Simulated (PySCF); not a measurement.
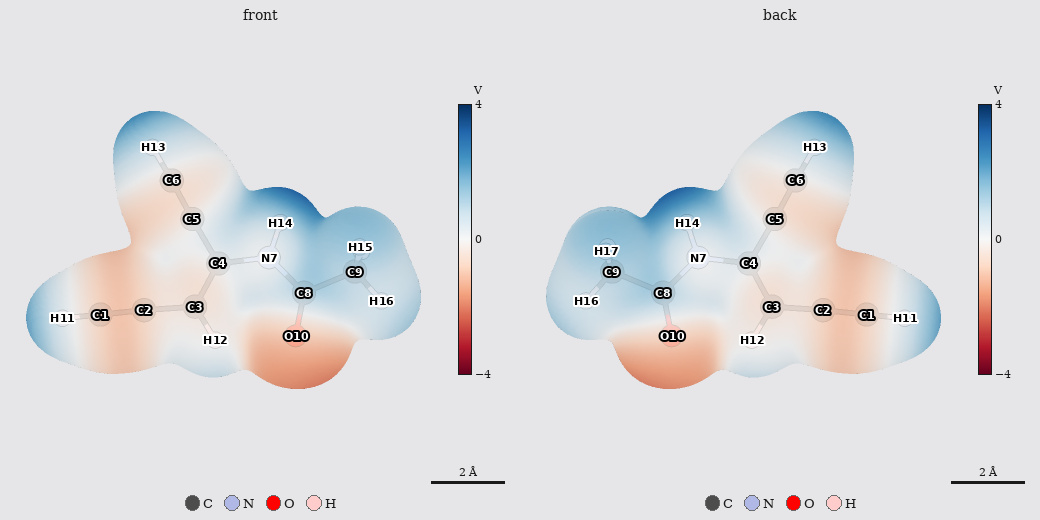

C₈H₇NO. The electrostatic potential painted on the density surface at 0.004 e/bohr³, seen from the front and from behind; red is negative and blue positive.

Geometry: GFN2-xTB.

Computed with PBE0/pcSseg-1, SCF density, gas phase, non-relativistic in PySCF.

```yaml
atoms:
  - { symbol: C, position_ang: [2.5819, 2.8525, -1.0693] }
  - { symbol: C, position_ang: [1.6631, 2.0871, -0.9429] }
  - { symbol: C, position_ang: [0.5720, 1.2139, -0.8304] }
  - { symbol: C, position_ang: [0.5172, 0.2497, 0.1108] }
  - { symbol: C, position_ang: [1.5677, 0.0662, 1.0448] }
  - { symbol: C, position_ang: [2.4349, -0.1222, 1.8539] }
  - { symbol: N, position_ang: [-0.5433, -0.6523, 0.2739] }
  - { symbol: C, position_ang: [-1.6974, -0.7386, -0.4516] }
  - { symbol: C, position_ang: [-2.6005, -1.8512, 0.0397] }
  - { symbol: O, position_ang: [-1.9737, -0.0143, -1.3794] }
  - { symbol: H, position_ang: [3.3842, 3.5188, -1.1773] }
  - { symbol: H, position_ang: [-0.2373, 1.3400, -1.5332] }
  - { symbol: H, position_ang: [3.2096, -0.2608, 2.5475] }
  - { symbol: H, position_ang: [-0.4176, -1.3107, 1.0299] }
  - { symbol: H, position_ang: [-2.8784, -1.6797, 1.0777] }
  - { symbol: H, position_ang: [-3.4984, -1.8765, -0.5706] }
  - { symbol: H, position_ang: [-2.0910, -2.8099, -0.0335] }
```

Question: Which sites attract a positive test charge, and which a negative one?

Answer: A positive charge is drawn to the negative regions and a negative charge to the positive ones. The most negative region (about −1.9 V, or −44 kcal/mol for a unit charge) lies over O10, the most positive (about +3.0 V, or +69 kcal/mol for a unit charge) over H14. O10 is a likely acceptor of a hydrogen bond.

Timing: the PBE0/pcSseg-1 NMR shielding run behind this (17 atoms in its input) took 2.9 min on one thread of Intel Xeon at 2.5 GHz, with a peak memory of 0.9 GiB. The host was shared with other jobs, which can slow a run.
